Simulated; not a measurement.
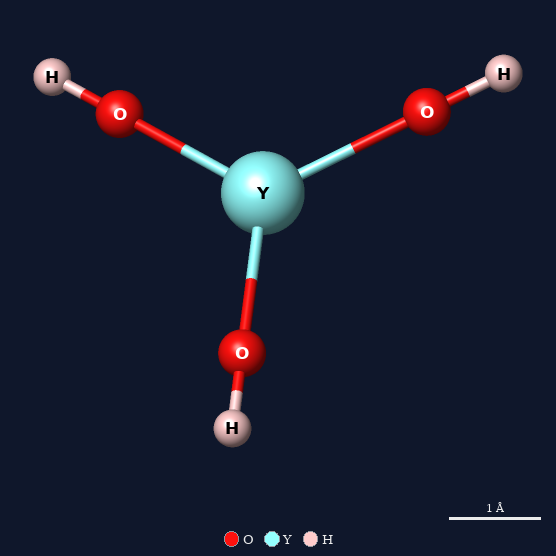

The structure as it stands in the input.

Input file:

```yaml
crystal:
  periodic: [false, false, false]
  atoms:
    - {symbol: O, position_ang: [-1.278869, -0.551862, 1.473912]}
    - {symbol: Y, position_ang: [-0.000071, 0.000266, -0.000137]}
    - {symbol: O, position_ang: [1.783071, 0.845113, 0.468522]}
    - {symbol: O, position_ang: [-0.504291, -0.292847, -1.942530]}
    - {symbol: H, position_ang: [-1.880024, -0.811817, 2.164653]}
    - {symbol: H, position_ang: [2.619743, 1.241251, 0.690194]}
    - {symbol: H, position_ang: [-0.739539, -0.430104, -2.854614]}
basis:
  gaussian: {orbitals: def2-SVP}
hamiltonian: {xc: {name: PBE}}
md: {timestep: 1 fs, n_steps: 20, ensemble: nvt_nose_hoover, temperature: 1000, initial_velocities: maxwell_boltzmann, seed: 333}
```

It was started with:

```sh
dft run in.yaml --threads 4 --pin off --events-out ev --progress --plain --max-ram 10444MiB
```

What the program printed (its end):

```
mean field -7226.23917950 eV, -265.5593917260 hartree, gradient 1.3e-5 eV, S^2 0.000000; 1 other end points of the search recorded, 0 dependent functions left out
the calculation of the forces begins
reference -7226.23925104 eV, -265.5593943550 hartree; 19, 19 occupied and 69, 69 virtual orbitals, 892 factors
md step    20: t =    20.00 fs  T =   320.5 K  F+E_penalty+E_count = -7226.23917950 eV  E_kin = 0.207155 eV  conserved = -7226.03590737 eV  (27 SCF iters)
Total energy: -7226.23925104 eV, -265.5593943550 hartree
Atom 0 at    -1.311714    -0.573364     1.544908 Å, force     1.196532     0.766237    -0.890500 eV/Å
Atom 1 at    -0.002372     0.031302    -0.014012 Å, force    -0.315654     0.178984     1.667429 eV/Å
Atom 2 at     1.840836     0.788031     0.467249 Å, force     1.656112     1.570520     0.732184 eV/Å
Atom 3 at    -0.567041    -0.350464    -1.916688 Å, force     1.638393    -0.901590    -2.799755 eV/Å
Atom 4 at    -1.793483    -1.392286     1.636241 Å, force    -0.682187    -0.645639     0.200759 eV/Å
Atom 5 at     2.599594     1.379296     0.833976 Å, force    -1.855310    -1.617485    -0.917803 eV/Å
Atom 6 at    -0.002568    -0.563259    -2.762969 Å, force    -1.637887     0.648974     2.007686 eV/Å
Dipole moment:     0.297949    -0.011133    -0.237324 e Å
```

The calculation finished and met its thresholds.

Cost: the run behind this (7 atoms in its input) took 18 s on 4 threads of Arm Neoverse V1. The host was shared with other jobs. The program was a development build.
